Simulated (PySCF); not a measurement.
C7H10: NMR shielding calculation

C7H10, computed with GIAO PBE0/pcSseg-1 NMR shielding, non-relativistic, gas phase (PySCF 2.14.0).

The geometry comes from this level: PBE0-D3(BJ)/def2-SVP. Figures and captions count atoms from 1; the log counts them from 0 in places.

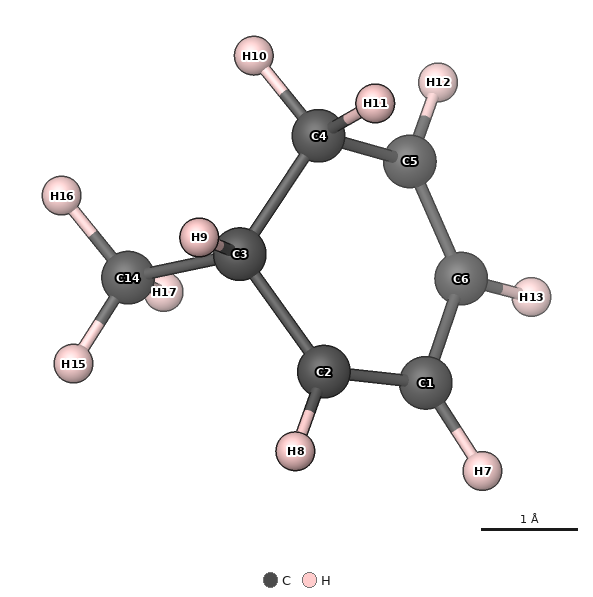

The structure as given in the input (ball-and-stick view, seen at a tilt; atoms are numbered from 1 in the order of the input). Bond lengths as drawn: C–C 1.34 to 1.53 Å and C–H 1.09 to 1.11 Å.

## Input file
```
{"job": {"kind": "nmr", "xc": "PBE0", "basis": "pcSseg-1", "pop": false}, "charge": 0, "multiplicity": 1}
C      1.402587     0.466153    -0.149870
C      1.174743    -0.858269    -0.128932
C     -0.228451    -1.402569    -0.234133
C     -1.230846    -0.431847     0.401781
C     -0.965195     0.998713     0.033785
C      0.290618     1.412820    -0.205844
H      2.425359     0.853243    -0.144532
H      2.010060    -1.565470    -0.126763
H     -0.283403    -2.356214     0.316743
H     -2.258018    -0.724353     0.129558
H     -1.176248    -0.516321     1.505535
H     -1.797282     1.708767     0.019811
H      0.499417     2.463187    -0.426216
C     -0.554118    -1.690804    -1.702857
H      0.182736    -2.378430    -2.145218
H     -1.550913    -2.149629    -1.803208
H     -0.542009    -0.760111    -2.291065
```

The first line tells a small driver script what to run in PySCF; the rest is the geometry in Å.

Hardware: 1 CPU thread, shared host.

Launch command:
```bash
OMP_NUM_THREADS=1 python <driver script> task.json out
```

## Output
```
coarse grid: 13808 points
cycle   1  E = -272.2757614645  dE =  8.267e-01  |g| = 3.911e-01  |ddm| = 3.656e+00
cycle   2  E = -272.2695652866  dE =  6.196e-03  |g| = 4.358e-01  |ddm| = 8.254e-01
cycle   3  E = -272.3196151914  dE = -5.005e-02  |g| = 3.602e-02  |ddm| = 4.501e-01
cycle   4  E = -272.3198296170  dE = -2.144e-04  |g| = 1.757e-02  |ddm| = 5.312e-02
cycle   5  E = -272.3198877091  dE = -5.809e-05  |g| = 8.114e-03  |ddm| = 2.010e-02
cycle   6  E = -272.3199035045  dE = -1.580e-05  |g| = 2.164e-03  |ddm| = 8.621e-03
cycle   7  E = -272.3199046986  dE = -1.194e-06  |g| = 2.130e-04  |ddm| = 1.975e-03
final grid: 132176 points
cycle   8  E = -272.3637378051  dE = -3.647e-05  |g| = 7.808e-03  |ddm| = 3.887e-02
cycle   9  E = -272.3637317418  dE =  6.063e-06  |g| = 9.303e-03  |ddm| = 1.637e-02
cycle  10  E = -272.3637541927  dE = -2.245e-05  |g| = 7.388e-04  |ddm| = 9.121e-03
cycle  11  E = -272.3637542921  dE = -9.941e-08  |g| = 3.759e-04  |ddm| = 9.590e-04
cycle  12  E = -272.3637543282  dE = -3.607e-08  |g| = 7.010e-05  |ddm| = 3.813e-04
cycle  13  E = -272.3637543292  dE = -1.062e-09  |g| = 2.600e-05  |ddm| = 7.965e-05
cycle  14  E = -272.3637543294  dE = -1.537e-10  |g| = 3.946e-06  |ddm| = 2.262e-05
```

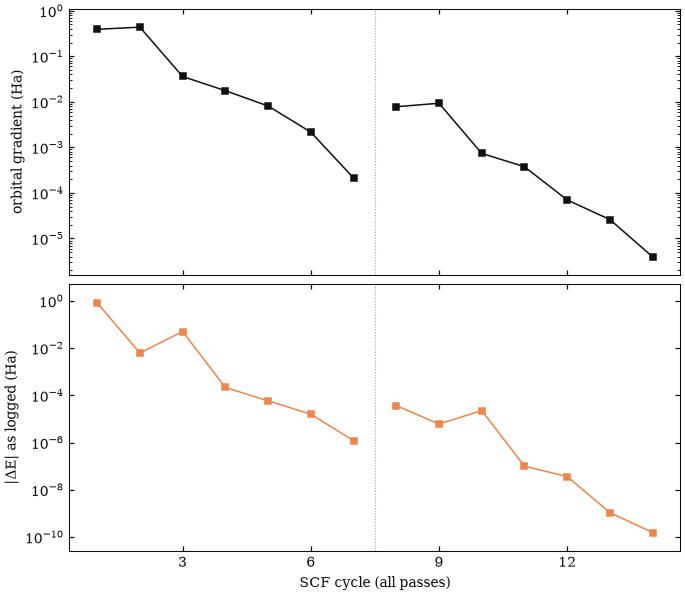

Convergence of the self-consistent field: orbital gradient and size of the energy change against the SCF cycle. The dotted line marks the change from a coarse to the final integration grid. The first 7 cycles use a coarse grid, the final grid takes over at cycle 8, and the field converges after 14 cycles in all.

```
converged SCF energy = -272.3637543294

GIAO shielding tensors (ppm)
atom      isotropic    diamagn.    paramagn.     s11        s22        s33       span
  0 C       53.325     252.992    -199.667    -63.377     61.417    161.936    225.313
  1 C       43.792     255.329    -211.536    -67.852     47.050    152.179    220.030
  2 C      155.588     245.353     -89.765    145.193    153.413    168.157     22.963
  3 C      152.282     246.194     -93.912    140.180    153.954    162.712     22.532
  4 C       51.757     254.893    -203.136    -56.459     53.315    158.415    214.874
  5 C       52.632     253.169    -200.537    -67.197     63.177    161.916    229.113
  6 H       25.251      30.302      -5.051     23.743     24.063     27.947      4.204
  7 H       25.277      31.431      -6.154     23.480     25.354     26.998      3.518
  8 H       29.360      31.134      -1.774     25.780     27.410     34.890      9.110
  9 H       29.302      30.574      -1.272     25.500     28.196     34.211      8.711
 10 H       28.654      29.792      -1.138     24.094     26.906     34.963     10.869
 11 H       25.507      30.582      -5.075     23.451     25.914     27.156      3.705
 12 H       25.240      30.311      -5.071     23.753     24.106     27.862      4.108
 13 C      165.892     245.973     -80.082    138.873    171.654    187.147     48.274
 14 H       30.489      28.431       2.058     26.283     28.132     37.052     10.769
 15 H       30.752      28.572       2.180     26.570     28.065     37.621     11.052
 16 H       29.817      29.119       0.698     25.394     30.195     33.861      8.467
```

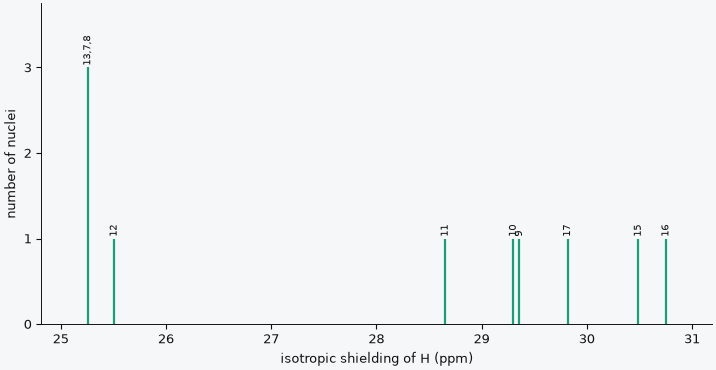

Isotropic shieldings of the hydrogen nuclei in this fixed geometry, labelled by atom number; shielding grows to the right, so chemical shift grows to the left. The least shielded is H13 (25.2 ppm), the most shielded H16 (30.8 ppm).

## Results in brief

```csv
quantity,value
outcome,converged
total energy,−272.363754 hartree
HOMO,−6.16 eV
LUMO,−0.74 eV
dipole moment,0.46 D
"isotropic shielding, C",43.8 to 165.9 ppm
"isotropic shielding, H",25.2 to 30.8 ppm
wall time,16 s
peak memory,1 GiB
```

Hardware used: one thread of Arm Neoverse V2. The machine was shared with other jobs.
